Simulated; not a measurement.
# Run report: GaAsBr, single-point calculation

System: GaAsBr (slab, 3 atoms in the cell).
Method: DFT PBE+D3(BJ), scalar-relativistic, plane waves, PAW, PAW set soft_1, spin-polarised.

Figures and captions count atoms from 1; the log counts them from 0 in places.

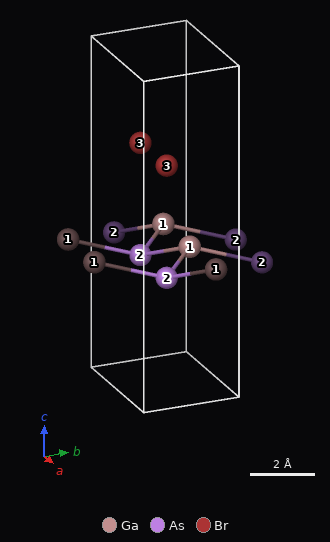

**Figure 1.** The structure (ball-and-stick view of the 2 × 1 repeat of the cell, with the vacuum cut short, seen slightly off an axis; neighbours outside the cell are drawn fainter; atoms are numbered from 1 in the order of the input). An atom can appear more than once, as a periodic image.

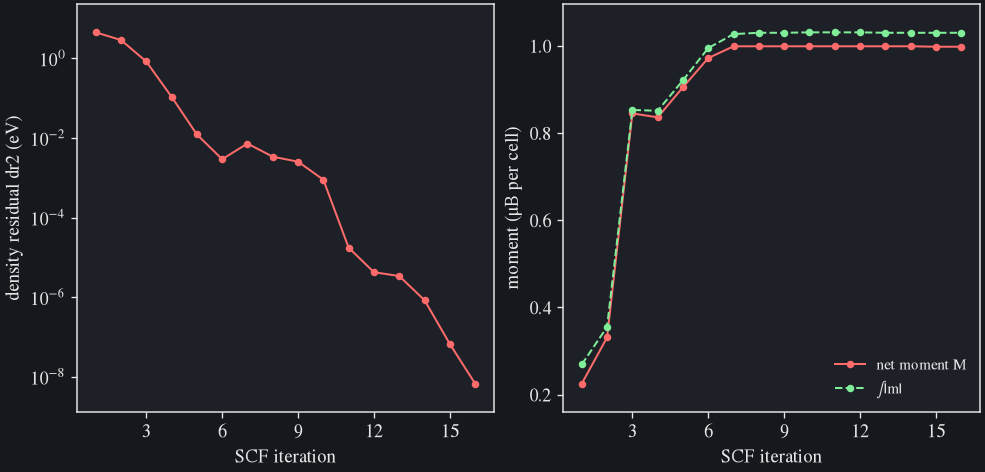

**Figure 2.** Convergence of the self-consistent field: density residual dr2 and magnetic moment against the SCF iteration. The residual comes down, with one marked jump up, by a factor of about 2.5, at step 7. The net moment goes from 0.2 to 1.0 μB per cell.

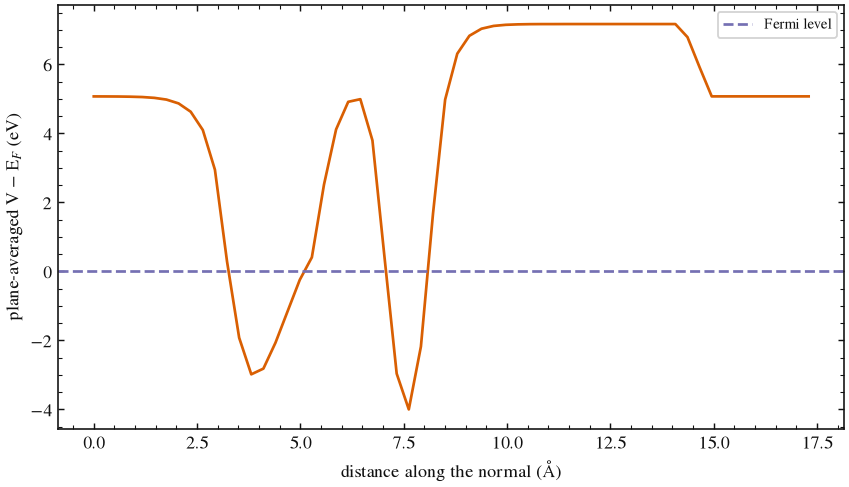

**Figure 3.** Plane average of the electrostatic potential energy of an electron across the cell, from the Fermi level. The vacuum level lies 7.17 eV above the Fermi level on the upper side and 5.07 eV on the lower.

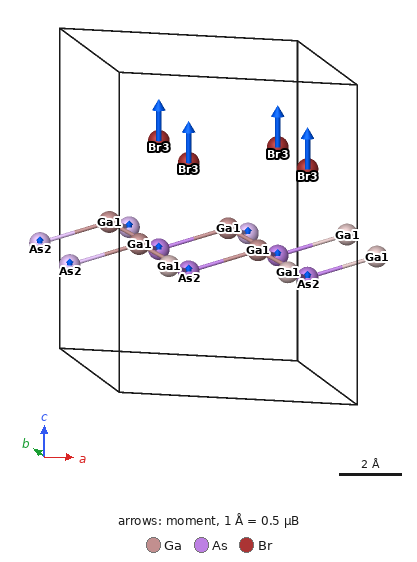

**Figure 4.** Magnetic moments of the sites as blue arrows (ball-and-stick view of the 2 × 2 repeat of the cell, with the vacuum cut short, seen slightly off an axis; neighbours outside the cell are drawn fainter; atoms are numbered from 1 in the order of the input); small moments hardly show. The run is collinear, so the axis drawn is arbitrary. Site moments: Br3 (0.69 μB); As2 (0.11 μB). They are counted near the atoms and needn't add up to the moment of the cell.

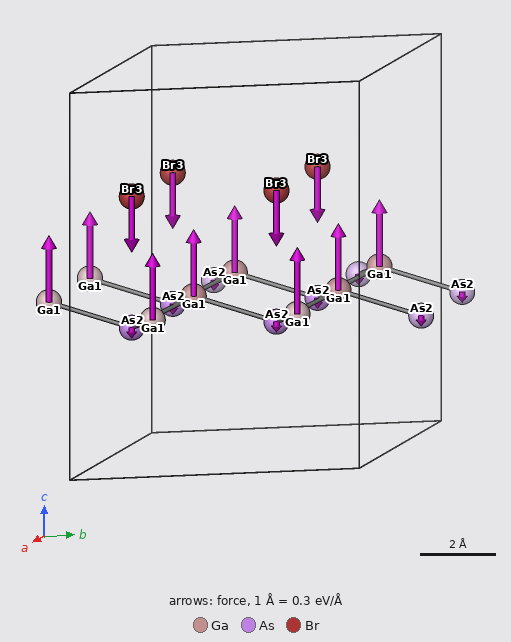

**Figure 5.** Forces on the atoms as pink arrows (ball-and-stick view of the 2 × 2 repeat of the cell, with the vacuum cut short, seen slightly off an axis; neighbours outside the cell are drawn fainter; atoms are numbered from 1 in the order of the input). The largest act on Ga1 (0.55 eV/Å); Br3 (0.46 eV/Å). The geometry is not a stationary point of this energy.

These pictures come from the run below.

The input
```yaml
crystal:
  lattice:
    - [4.0241507464, 0.0, 0.0]
    - [-2.0120753732, 3.4850167751, 0.0]
    - [0.0, 0.0, 17.5876032305]
  atoms:
    - { symbol: Ga, position: [0.3333333333, 0.6666666667, 0.2608430023] }
    - { symbol: As, position: [0.6666666667, 0.3333333333, 0.2274329224] }
    - { symbol: Br, position: [0.6666666667, 1.3333333333, 0.4314176941], spin: 1.0 }
basis:
  ecutwfc: 420
kpoints:
  mp_grid: { grid: [9, 9, 1] }
hamiltonian:
  xc: pbe
  pseudopotentials: { kind: paw, paw: { folder: soft_1 } }
  dispersion: d3bj
scf:
  occupations: { method: gaussian, width: 0.05 }
output:
  forces: true
  eigenvalues: true
  populations: true
magnetization:
  spin_polarized: true
efield:
  axis: 3
  dipole_correction: true
  ramp_width: 0.04
```

Launch command:
```bash
dft run input.yaml --threads 1 --pin off --max-ram 3072MiB --backend cpu --events-out ev --progress --plain --runs-dir out
```

The program's output
```
Engine: dft, aarch64-unknown-linux-gnu
Pseudopotentials: kind: paw
Pseudopotential: Ga, paw, valence charge 13, recommended cutoff 420 eV (normal), [file]
Pseudopotential: As, paw, valence charge 15, recommended cutoff 420 eV (normal), [file]
Pseudopotential: Br, paw, valence charge 7, recommended cutoff 420 eV (normal), [file]
Functional definition: PBE
  parameter kappa = 0.804
  parameter beta = 0.06672455060314922
  exchange = pbe_x(kappa = kappa, mu = beta*pi^2/3)
  correlation = pbe_c(beta = beta)
Crystal: 3 atoms, lattice volume = 246.653 Å³
Basis set: ecut = 420 eV, 4883 PW (Γ), exchange–correlation on 54×54×240 points (8 copies of the dense FFT grid, shifted against one another)
Bands: 22, of which v1, the nominal top of the filled ones, is band 18 counted from 1 (17 counted from 0)
Symmetry: 6 space group operations
k-points: 12 of 81 (time reversal used)
Non-local potential: Ga, projectors of the file, l = 0: 2, l = 1: 2, l = 2: 3, l = 3: 1
Non-local potential: As, projectors of the file, l = 0: 2, l = 1: 2, l = 2: 3, l = 3: 1
Non-local potential: Br, projectors of the file, l = 0: 2, l = 1: 2, l = 2: 2
PAW form: soft (Blöchl's): semilocal exchange-correlation on the pseudo side does not see the compensation charge
PAW one-centre angular grid: Ga, 590 points (default); XC on 64 Gauss nodes
PAW one-centre angular grid: As, 590 points (default); XC on 64 Gauss nodes
PAW one-centre angular grid: Br, 110 points (default); XC on 64 Gauss nodes
Starting moments: Σ|m| = 1 μB on 1 of 3 sites
Initial wavefunctions: pseudopotential atomic-orbital guess
Functional: x = pbe(κ = 0.804, μ = 0.2195149727645171), c = pbe(β = 0.06672455060314922)
SCF iter   1: F=—  HF=-11422.532312 eV  |F-HF|=—  |Δ(HF+E_count)|=         —  Δρ=1.56e-2 (↑8.39e-3 ↓1.56e-2)  dr2=4.52e0  dr2_m=1.32e-1  M=0.225 μB ∫|m|=0.269 μB  β_m=0.30  ethr=3.10e-3  p=0.000 e·Å  D=1.95e-7 V/Å  ΔV_dip=-0.00 eV  dr2_dipole=1.49e0  V_vac-E_F(+/−)=6.74/6.74 eV  ⟨swp⟩=6.8  Hψ=2744  notcnv=0
efield: sawtooth ramp at fractional position 0.8094 (placed from the atoms, in the widest stretch of the axis that holds none; the zero of the levels goes with the place), width 0.0400; the density the first Hamiltonian is built on has a dipole p = 0.000 e·Å; the dipole correction subtracts the counter field D = 1.95e-7 V/Å, which shifts the + side's vacuum level by -0.00 eV against the − side's; the planar-averaged density in the ramp window peaks in size at 2.9e-6 e/Å³
preconditioner: auto → LDOS  [metal: Δε(μ)=0.013 eV  Ē_g=12.630 eV  σ=0.050 eV  W_gap=0.15  n_scr=40 (ndim 8)  ℏωp=11.8 eV  f_vac=0.589  D(μ)=4.38/eV (n_scr^D=10)]
spin=Collinear: LDOS preconditioning applied to the charge; magnetization (m = ρ↑ − ρ↓) channel mixes plain (no charge-response kernel on spin).
SCF iter   2: F=—  HF=-11422.344181 eV  |F-HF|=—  |Δ(HF+E_count)|=   1.88e-1  Δρ=1.06e-2 (↑5.75e-3 ↓1.06e-2)  dr2=2.90e0  dr2_m=4.84e-2  M=0.331 μB ∫|m|=0.355 μB  β_m=0.30  ethr=3.10e-3  p=-0.024 e·Å  D=-1.74e-2 V/Å  ΔV_dip=0.31 eV  dr2_dipole=1.04e0  V_vac-E_F(+/−)=6.80/6.50 eV  ⟨swp⟩=2.0  Hψ=811  notcnv=0  defer=5  κ⁻¹=1.0e0(r=1)
SCF iter   3: F=—  HF=-11422.227867 eV  |F-HF|=—  |Δ(HF+E_count)|=   1.16e-1  Δρ=1.03e-2 (↑7.16e-3 ↓1.03e-2)  dr2=8.37e-1  dr2_m=1.34e-2  M=0.845 μB ∫|m|=0.853 μB  β_m=1.00  ethr=3.10e-3  p=-0.115 e·Å  D=-8.47e-2 V/Å  ΔV_dip=1.49 eV  dr2_dipole=5.87e-2  V_vac-E_F(+/−)=6.82/5.33 eV  ⟨swp⟩=3.4  Hψ=964  notcnv=0  defer=5  κ⁻¹=3.9e-3(r=2)
SCF iter   4: F=—  HF=-11422.102414 eV  |F-HF|=—  |Δ(HF+E_count)|=   1.25e-1  Δρ=3.26e-3 (↑3.26e-3 ↓1.87e-3)  dr2=1.09e-1  dr2_m=6.00e-3  M=0.836 μB ∫|m|=0.851 μB  β_m=0.30  ethr=2.39e-3  p=-0.100 e·Å  D=-7.37e-2 V/Å  ΔV_dip=1.30 eV  dr2_dipole=3.99e-2  V_vac-E_F(+/−)=6.93/5.63 eV  ⟨swp⟩=2.2  Hψ=858  notcnv=0  defer=5  κ⁻¹=2.7e-3(r=3)
SCF iter   5: F=—  HF=-11422.088457 eV  |F-HF|=—  |Δ(HF+E_count)|=   1.40e-2  Δρ=2.04e-3 (↑1.49e-3 ↓2.04e-3)  dr2=1.23e-2  dr2_m=6.09e-3  M=0.905 μB ∫|m|=0.921 μB  β_m=1.00  ethr=3.12e-4  p=-0.135 e·Å  D=-9.90e-2 V/Å  ΔV_dip=1.74 eV  dr2_dipole=5.86e-3  V_vac-E_F(+/−)=7.07/5.33 eV  ⟨swp⟩=2.5  Hψ=771  notcnv=0  defer=5  κ⁻¹=8.0e-5(r=4)
SCF iter   6: F=—  HF=-11422.100088 eV  |F-HF|=—  |Δ(HF+E_count)|=   1.16e-2  Δρ=1.15e-3 (↑7.55e-4 ↓1.15e-3)  dr2=2.93e-3  dr2_m=1.31e-3  M=0.972 μB ∫|m|=0.995 μB  β_m=1.00  ethr=3.51e-5  p=-0.151 e·Å  D=-1.11e-1 V/Å  ΔV_dip=1.95 eV  dr2_dipole=9.33e-5  V_vac-E_F(+/−)=7.15/5.20 eV  ⟨swp⟩=2.1  Hψ=813  notcnv=0  defer=5  κ⁻¹=2.7e-5(r=5)
SCF iter   7: F=—  HF=-11422.103103 eV  |F-HF|=—  |Δ(HF+E_count)|=   3.01e-3  Δρ=6.05e-4 (↑6.05e-4 ↓6.04e-4)  dr2=7.26e-3  dr2_m=1.82e-4  M=0.999 μB ∫|m|=1.027 μB  β_m=1.00  ethr=8.37e-6  p=-0.163 e·Å  D=-1.19e-1 V/Å  ΔV_dip=2.10 eV  dr2_dipole=1.56e-3  V_vac-E_F(+/−)=7.17/5.07 eV  ⟨swp⟩=2.1  Hψ=920  notcnv=0  defer=4  κ⁻¹=8.6e-6(r=6)
SCF iter   8: F=—  HF=-11422.102725 eV  |F-HF|=—  |Δ(HF+E_count)|=   3.78e-4  Δρ=2.97e-4 (↑2.97e-4 ↓2.15e-4)  dr2=3.39e-3  dr2_m=5.61e-5  M=0.999 μB ∫|m|=1.030 μB  β_m=0.30  ethr=8.37e-6  p=-0.164 e·Å  D=-1.20e-1 V/Å  ΔV_dip=2.11 eV  dr2_dipole=1.04e-3  V_vac-E_F(+/−)=7.18/5.06 eV  ⟨swp⟩=2.0  Hψ=629  notcnv=0  defer=3  κ⁻¹=4.5e-6(r=7)
SCF iter   9: F=—  HF=-11422.102626 eV  |F-HF|=—  |Δ(HF+E_count)|=   9.83e-5  Δρ=2.70e-4 (↑2.70e-4 ↓1.78e-4)  dr2=2.54e-3  dr2_m=4.27e-5  M=0.999 μB ∫|m|=1.030 μB  β_m=1.20  ethr=8.37e-6  p=-0.163 e·Å  D=-1.20e-1 V/Å  ΔV_dip=2.11 eV  dr2_dipole=7.59e-4  V_vac-E_F(+/−)=7.17/5.07 eV  ⟨swp⟩=1.0  Hψ=531  notcnv=0  defer=3
Mixer restart at iter 9: flushing history
spin-set hold released at iteration 9 (site moments contracting): the magnetisation degrees of freedom join the quasi-Newton model from the next iteration; the mixer history was flushed
SCF iter  10: F=—  HF=-11422.102620 eV  |F-HF|=—  |Δ(HF+E_count)|=   6.54e-6  Δρ=1.70e-4 (↑1.62e-4 ↓1.70e-4)  dr2=8.96e-4  dr2_m=2.12e-5  M=0.999 μB ∫|m|=1.031 μB  β_m=0.63  ethr=7.25e-6  p=-0.163 e·Å  D=-1.20e-1 V/Å  ΔV_dip=2.10 eV  dr2_dipole=2.53e-4  V_vac-E_F(+/−)=7.18/5.07 eV  ⟨swp⟩=1.0  Hψ=523  notcnv=0  defer=3
density mixer auto → msr1: a metal under ldos (density of states about μ 1.04 of a free-electron gas's, 40 screened modes)
SCF iter  11: F=—  HF=-11422.102526 eV  |F-HF|=—  |Δ(HF+E_count)|=   9.40e-5  Δρ=9.14e-5 (↑4.79e-5 ↓9.14e-5)  dr2=1.75e-5  dr2_m=8.99e-6  M=0.999 μB ∫|m|=1.031 μB  β_m=0.62  ethr=2.56e-6  p=-0.162 e·Å  D=-1.19e-1 V/Å  ΔV_dip=2.10 eV  dr2_dipole=2.40e-6  V_vac-E_F(+/−)=7.17/5.08 eV  ⟨swp⟩=1.8  Hψ=628  notcnv=0  defer=3
SCF iter  12: F=—  HF=-11422.102561 eV  |F-HF|=—  |Δ(HF+E_count)|=   3.49e-5  Δρ=5.15e-5 (↑2.58e-5 ↓5.15e-5)  dr2=4.24e-6  dr2_m=2.57e-6  M=0.999 μB ∫|m|=1.031 μB  β_m=0.78  ethr=5.00e-8  p=-0.162 e·Å  D=-1.19e-1 V/Å  ΔV_dip=2.10 eV  dr2_dipole=3.17e-7  V_vac-E_F(+/−)=7.17/5.07 eV  ⟨swp⟩=2.0  Hψ=831  notcnv=0  defer=3
SCF iter  13: F=—  HF=-11422.102569 eV  |F-HF|=—  |Δ(HF+E_count)|=   8.02e-6  Δρ=3.58e-5 (↑1.76e-5 ↓3.58e-5)  dr2=3.40e-6  dr2_m=9.18e-7  M=0.999 μB ∫|m|=1.030 μB  β_m=0.71  ethr=1.21e-8  p=-0.162 e·Å  D=-1.19e-1 V/Å  ΔV_dip=2.10 eV  dr2_dipole=2.74e-7  V_vac-E_F(+/−)=7.17/5.07 eV  ⟨swp⟩=2.0  Hψ=822  notcnv=0  defer=3
SCF iter  14: F=—  HF=-11422.102569 eV  |F-HF|=—  |Δ(HF+E_count)|=   1.06e-7  Δρ=1.60e-5 (↑5.12e-6 ↓1.60e-5)  dr2=8.39e-7  dr2_m=2.32e-7  M=0.999 μB ∫|m|=1.030 μB  β_m=0.85  ethr=9.70e-9  p=-0.162 e·Å  D=-1.19e-1 V/Å  ΔV_dip=2.10 eV  dr2_dipole=1.66e-7  V_vac-E_F(+/−)=7.17/5.07 eV  ⟨swp⟩=2.0  Hψ=812  notcnv=0  defer=3
SCF iter  15: F=—  HF=-11422.102569 eV  |F-HF|=—  |Δ(HF+E_count)|=   3.11e-7  Δρ=3.23e-6 (↑1.30e-6 ↓3.23e-6)  dr2=6.67e-8  dr2_m=7.33e-9  M=0.998 μB ∫|m|=1.030 μB  β_m=0.91  ethr=2.86e-10  p=-0.162 e·Å  D=-1.19e-1 V/Å  ΔV_dip=2.10 eV  dr2_dipole=7.76e-9  V_vac-E_F(+/−)=7.17/5.07 eV  ⟨swp⟩=4.8  Hψ=2359  notcnv=0
SCF iter  16: F=-11422.102569 eV  HF=-11422.102569 eV  |F-HF|=3.38e-10  |Δ(HF+E_count)|=   2.21e-8  Δρ=6.39e-7 (↑5.21e-7 ↓6.39e-7)  dr2=6.72e-9  dr2_m=1.58e-10  M=0.998 μB ∫|m|=1.030 μB  ethr=1.91e-10  p=-0.162 e·Å  D=-1.19e-1 V/Å  ΔV_dip=2.10 eV  dr2_dipole=8.40e-10  V_vac-E_F(+/−)=7.17/5.07 eV  ⟨swp⟩=5.0  Hψ=1965  notcnv=0
SCF 1 converged in 16 iterations: F = -11422.102569 eV  dr2 = 6.72e-9
  greatest PAW one-centre occupation: 0.999 electrons in one spin orbital (limit 2), on the As atom at site 1 (counted from 0), in its partial waves of l = 2
SCF converged after 16 iterations
Magnetization: 0.9984 μB (17.9992 up, 17.0008 down)
Absolute magnetization: 1.0257 μB (∫|ρ↑−ρ↓|, with the PAW one-centre terms)
Spin contamination: 0.0026 ħ² per cell (⟨S²⟩ above its minimum at these occupations)
Per-site moments (μB) at R_I (Å): [(0.007318571580163035, 0.9885558238405089), (0.10931790496815022, 0.9885558238405089), (0.6923173901793198, 1.479886332261037)]
Free energy (F): -11422.102569 eV
Harris-Foulkes:  -11422.102569 eV  (|F-HF|=3.38e-10)
Internal energy: -11422.097528 eV  (E = F + TS)
E sigma→0 (E₀):  -11422.100048 eV
Entropy (-TS):   -0.005042 eV (-1.681 meV/atom)
Fermi energy:    -2.588223 eV
Dipole field:    D = -0.119170 V/Å  (p = -0.162439 e·Å, saw-weighted, corrected)
Work function:   Φ+ = 7.1703 eV   Φ− = 5.0744 eV
Levels:          The Fermi level and band energies are counted from a zero that moves with the ramp; work functions are not
--- Per-component energies (eV) ---
  E_band       = -658.295511
  E_kinetic    = 336.340443
  E_local      = -16813.759255  (includes V_loc(G=0)·N_el)
  E_nonlocal   = -436.528814
  E_hartree    = 8506.655437
  E_xc         = -327.122894
  E_vxc        = -233.719932  (∫ρ·V_xc dr)
  E_paw        = -6316.369821  (= ΣΔE_a)
  E_vpaw       = -520.385302  (= ΣTr[D̂ρ^β])
  E_aug_tail   = -0.000218  (compensation charges beyond the density's cutoff)
  E_efield     = 0.009679  (sawtooth field / dipole correction)
  E_vefield    = -3.559421  (∫n·V_field dr)
  E_ewald      = 3629.161186
  E_disp       = -0.483271  (pairwise vdW)
  E_smearing   = -0.005042  (= −TS)
  E_closure    = -0.000000  (closes the sum)
  Σ components = -11422.102569   (vs F -11422.102569, Δ=0.00e0)
--- Forces (eV/Å), atoms counted from 1 ---
  atom   1  Ga     0.00000000    -0.00000000     0.55353674
  atom   2  As     0.00000000    -0.00000000    -0.08962959
  atom   3  Br     0.00000000    -0.00000000    -0.46385890
  max |Σ_I F_I| component: 4.82e-5 eV/Å
--- Band table (eV; the first three rows and the last of 24) ---
  k-point 0 ↑: bands = ["-37.6578", "-37.6553", "-37.6553", "-37.6473", "-37.6473", "-17.4919", "-17.3946", "-17.3946", "-17.3398", "-17.3398", "-16.0388", "-14.2488", "-5.7822", "-3.6592", "-3.2502", "-3.2502", "-2.8152", "-2.8152", "-1.8599", "1.4714", "2.0463", "2.0463"]
  k-point 1 ↑: bands = ["-37.6577", "-37.6553", "-37.6552", "-37.6474", "-37.6473", "-17.4887", "-17.3981", "-17.3931", "-17.3413", "-17.3370", "-16.0150", "-14.1357", "-5.8079", "-4.4718", "-3.4657", "-3.4596", "-3.0759", "-2.8689", "-0.8521", "1.5412", "1.9108", "2.5134"]
  k-point 2 ↑: bands = ["-37.6575", "-37.6555", "-37.6551", "-37.6474", "-37.6470", "-17.4825", "-17.4052", "-17.3903", "-17.3451", "-17.3291", "-15.9542", "-13.8116", "-6.6123", "-5.0181", "-3.9273", "-3.6092", "-3.3234", "-2.9850", "-0.3753", "1.2391", "2.4003", "3.1011"]
  k-point 11 ↓: bands = ["-37.6450", "-37.6448", "-37.6166", "-37.6164", "-37.6136", "-17.4633", "-17.4112", "-17.3896", "-17.3448", "-17.3093", "-15.1909", "-12.4262", "-8.9193", "-6.1579", "-3.6512", "-3.6183", "-3.4926", "-2.1343", "-0.6963", "2.8599", "3.5666", "4.7545"]
--- Löwdin populations: 3 sites ---
  site symbol       q [e]    m [muB]
     0     Ga     12.7678    -0.0120
     1     As     15.0329     0.2620
     2     Br      7.1211     0.7480
  spilling = 0.002233 (of n_electrons = 35.000000)
```

File populations.tsv
```
# site	symbol	l	j	q_up	q_dn
# orbitals = lowdin
# n_electrons = 35.000000
# spilling = 0.002233
0	Ga	0_4S	-	0.579448	0.581018
0	Ga	1_4P	-	0.802234	0.812909
0	Ga	2_3D	-	4.996247	4.995972
1	As	0_4S	-	0.767647	0.762574
1	As	1_4P	-	1.880131	1.623194
1	As	2_3D	-	4.999690	4.999714
2	Br	0_4S	-	0.992453	0.991725
2	Br	1_4P	-	2.942087	2.194792
```

Summary

```tsv
quantity	value
outcome	converged
electrons treated	35
free energy	−11422.1026 eV
work function, top face	7.17 eV
work function, bottom face	5.07 eV
Fermi energy	−2.588 eV
gap on the k-point mesh	none (metallic)
net moment of the cell	1.00 μB
integrated absolute moment	1.03 μB
work function (upper face)	7.17 eV
largest force (length of the vector)	0.554 eV/Å
hardware	1 thread of Arm Neoverse V1, 24 GiB of memory available, shared host
wall time	21 s
peak memory	0.46 GiB
```
